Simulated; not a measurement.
```xyz
12

In    0.9579    1.8301   -0.1075
H     2.1536    1.9169   -1.3466
H     0.4082    2.9726    1.0610
N     0.0029    0.0178   -0.0058
C    -1.0276   -0.2863    0.9603
C     0.3051   -1.0923   -0.8800
H    -1.9808   -0.5830    0.4724
H    -1.2422    0.5832    1.6017
H    -0.7415   -1.1286    1.6264
H     1.0847   -0.8240   -1.6105
H     0.6666   -1.9807   -0.3187
H    -0.5868   -1.4257   -1.4527
```

Geometry: B3LYP-D4/def2-SVP; core potentials replace the inner electrons of In.

Theory: RKS PBE0-D4/def2-TZVP.

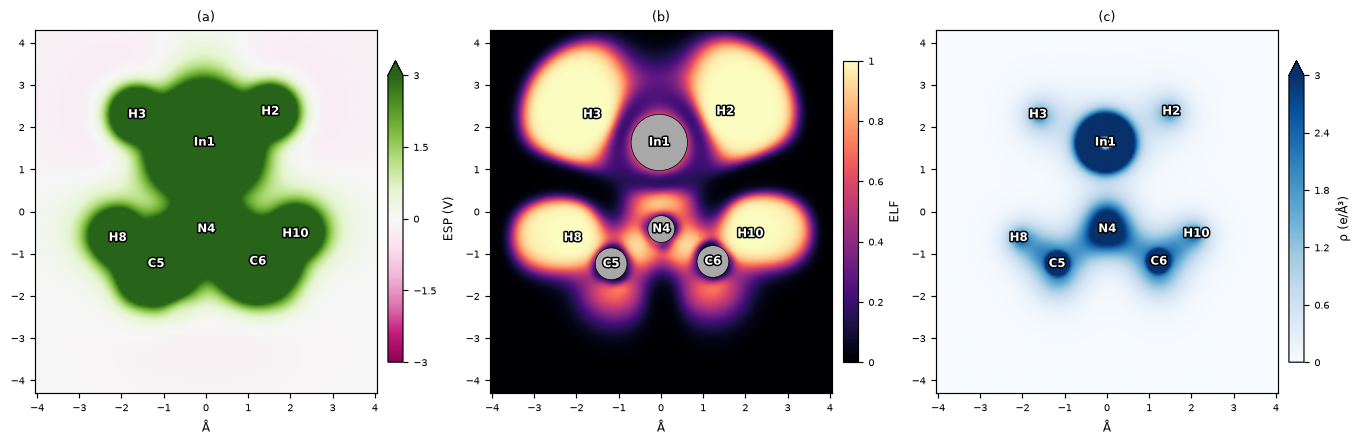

C₂H₈InN (InH2(NMe2)). (a) electrostatic potential; (b) ELF; (c) electron density on the plane of atoms H3, In1 and N4. Grey discs cover the atomic cores in the ELF map.

**Read the bonding off the picture.**

- The section cuts through In, H, N and C sites.
- C–N (1.44 Å): ρ at the midpoint is about 2 e/Å³; the ELF peaks at about 0.90 between the atoms: localised, covalent bonding.
- In–N (2.05 Å): ρ is about 0.73 e/Å³ halfway; the ELF peaks at about 0.90 in the valence shell of N, 0.6 Å from its nucleus, and drops to about 0.15 between the two atoms.
- C–H (1.10 Å): the density is about 2 e/Å³ at the midpoint; the ELF climbs to about 1 towards the hydrogen, as it does in any bond to H: an ordinary covalent bond to hydrogen.
- In–H (1.72 Å): ρ is about 1.2 e/Å³ halfway; the ELF climbs to about 1 towards the hydrogen.
- The potential has no marked negative region in this plane.

Time and hardware: the PBE0-D4/def2-TZVP single point behind this (12 atoms in its input) needed 2.5 s of wall time on 4 threads of Arm Neoverse V2. Command: `dft run in.yaml --threads 4 --pin off --events-out ev --progress --plain --max-ram 3916MiB`. The host was shared, and the program was a development build.
